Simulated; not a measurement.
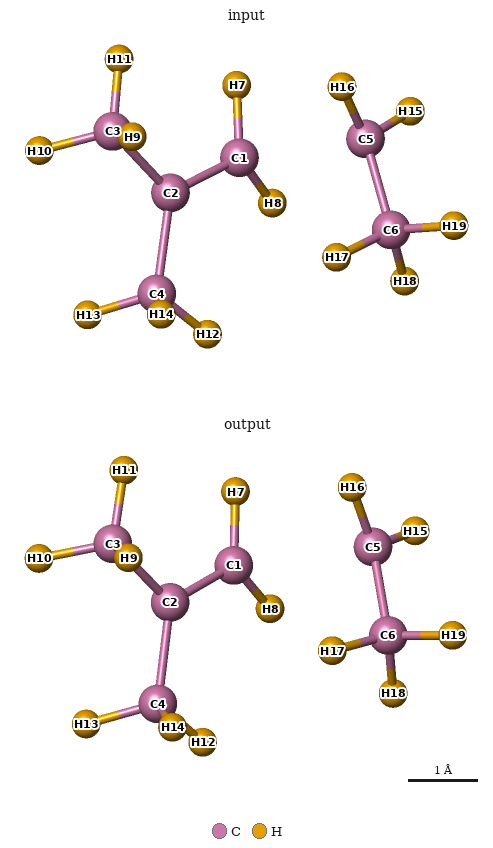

The structure of C$_{6}$H$_{13}$ (multiplicity 2) (coarse preliminary run) before (top) and after (bottom) a saddle-point search, at one scale.

Style: ball-and-stick. Shown at a tilt.

The reaction that was planned forms C1–C5 (atoms numbered from 1 in input order).

Theory: UKS PBE0-D4/def2-SVP.

Input
```yaml
crystal:
  periodic: [false, false, false]
  atoms:
    - {symbol: C, position_ang: [-0.574079, 1.148664, -0.097877]}
    - {symbol: C, position_ang: [-0.879106, -0.058048, -0.711908]}
    - {symbol: C, position_ang: [-1.963683, -0.943422, -0.186209]}
    - {symbol: C, position_ang: [-0.054925, -0.601707, -1.835956]}
    - {symbol: C, position_ang: [0.802268, 0.807089, 1.582138]}
    - {symbol: C, position_ang: [2.021659, 0.138395, 1.039615]}
    - {symbol: H, position_ang: [-1.327986, 1.620097, 0.541709]}
    - {symbol: H, position_ang: [0.102915, 1.844104, -0.606354]}
    - {symbol: H, position_ang: [-1.541105, -1.824710, 0.334529]}
    - {symbol: H, position_ang: [-2.592267, -1.341159, -1.002260]}
    - {symbol: H, position_ang: [-2.616883, -0.418190, 0.526581]}
    - {symbol: H, position_ang: [0.794805, 0.052564, -2.080637]}
    - {symbol: H, position_ang: [-0.664610, -0.721973, -2.751551]}
    - {symbol: H, position_ang: [0.343345, -1.606450, -1.601204]}
    - {symbol: H, position_ang: [0.917354, 1.841085, 1.930066]}
    - {symbol: H, position_ang: [0.158856, 0.200760, 2.231452]}
    - {symbol: H, position_ang: [1.778325, -0.824438, 0.562594]}
    - {symbol: H, position_ang: [2.533997, 0.763958, 0.290273]}
    - {symbol: H, position_ang: [2.761319, -0.076619, 1.835096]}
basis:
  gaussian: {orbitals: def2-SVP}
magnetization: {spin_polarized: true, initial_magnetization: 1}
hamiltonian: {xc: pbe0, dispersion: d4}
saddle:
  f_tol: 0.03
  max_steps: 150
  mode_guess:
    - [0.6260, -0.1554, 0.7642]
    - [0.0000, 0.0000, 0.0000]
    - [0.0000, 0.0000, 0.0000]
    - [0.0000, 0.0000, 0.0000]
    - [-0.6260, 0.1554, -0.7642]
    - [0.0000, 0.0000, 0.0000]
    - [0.0000, 0.0000, 0.0000]
    - [0.0000, 0.0000, 0.0000]
    - [0.0000, 0.0000, 0.0000]
    - [0.0000, 0.0000, 0.0000]
    - [0.0000, 0.0000, 0.0000]
    - [0.0000, 0.0000, 0.0000]
    - [0.0000, 0.0000, 0.0000]
    - [0.0000, 0.0000, 0.0000]
    - [0.0000, 0.0000, 0.0000]
    - [0.0000, 0.0000, 0.0000]
    - [0.0000, 0.0000, 0.0000]
    - [0.0000, 0.0000, 0.0000]
    - [0.0000, 0.0000, 0.0000]
```

### Summarise the run.

H17 moves most after the best rigid fit: 0.28 Å. Largest moves by element: H 0.28 Å, C 0.12 Å. Near-neighbour distances that change, for instance: C1–C5 2.199 → 2.367 Å, C1–C2 1.388 → 1.360 Å, C5–C6 1.493 → 1.487 Å. The search converged after 21 steps with a largest force component of 0.0017 eV/Å and a curvature of −5.41 eV/Å² along the mode that it followed.

Timing: the run behind this (19 atoms in its input) took 4 min of wall time on one NVIDIA H100 GPU, with 2 threads (processor not recorded). The GPU was shared with other jobs. The program was a development build.
